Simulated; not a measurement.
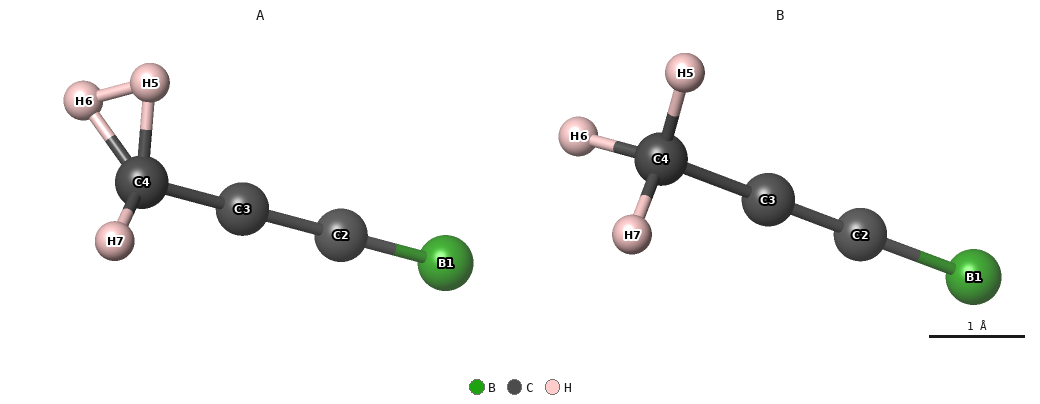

Two geometries of C3H3B, drawn at one scale. One is the start of a relaxation, the other its converged end. Style: ball-and-stick. Shown from a free direction.

These are results of an electronic-structure code, RKS PBE-D4/def2-SVP, not measurements. Settings: force threshold 0.03 eV/Å; at most 250 steps.

Which geometry has the lower energy?

Structure B is the relaxed one. The largest move after the best rigid fit is that of H6, 0.58 Å. By element the largest moves are H 0.58 Å, C 0.25 Å, B 0.21 Å. Near-neighbour distances that change, for instance: H5–H6 0.817 → 1.797 Å, B1–C2 1.355 → 1.522 Å, C3–C4 1.306 → 1.446 Å, C4–H5 1.060 → 1.110 Å. Bond angles that change, for instance: H5–C4–H6 44.8° → 108.1°, H5–C4–H7 119.2° → 108.1°, H6–C4–H7 118.5° → 108.1°. The energy falls by 89.2 kcal/mol in 6 geometry steps. The largest force component goes from 8.8 to 0.0064 eV/Å.

Time and hardware: the run behind this (7 atoms in its input) took 6 s (wall time) on 2 threads of Arm Neoverse V2. Command: `dft run in.yaml --threads 2 --pin off --events-out ev --progress --plain --max-ram 4352MiB`. The host was shared, so the time is rough. The program was a development build.
